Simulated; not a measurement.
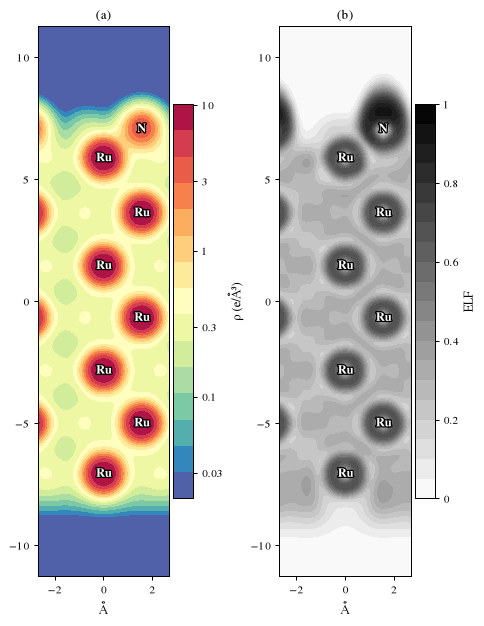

The picture shows: Ru7N (slab). (a) valence electron density; (b) electron localisation function on the (11̄0) plane of the calculation cell, a cut from vacuum to vacuum.

Computed without spin polarisation.

All numbers below come from DFT PBE, scalar-relativistic, plane waves, PAW.

Core electrons are frozen (PAW), and the valence fields are smoothed inside the atomic spheres.

> What do the fields say about this system?

The plane passes through Ru and N nuclei.
Ru–N (1.97 Å): the density is about 1.1 e/Å³ at the midpoint; the ELF peaks at about 0.80 in the valence shell of N, 0.6 Å from its nucleus, and drops to about 0.30 between the two atoms.
Ru–Ru (2.59 Å): the density is about 0.48 e/Å³ at the midpoint; the ELF is about 0.35 at the midpoint.
Ru–Ru (2.64 Å): the density is about 0.44 e/Å³ at the midpoint; the ELF is about 0.35 at the midpoint.
The density dies away to nearly zero in the vacuum.
The features right at Ru lie inside the PAW spheres, where the map follows smoothed inner orbitals and isn't to be read closely.

Cost: the PBE relaxation behind this (8 atoms in its input) took 60 s on 4 threads of Arm Neoverse V1, with a peak memory of 0.83 GiB. The command was `dft run input.yaml --threads 4 --pin off --max-ram 10240MiB --backend cpu --events-out ev --progress --plain --runs-dir out`. The host was shared, and the program was a development build.
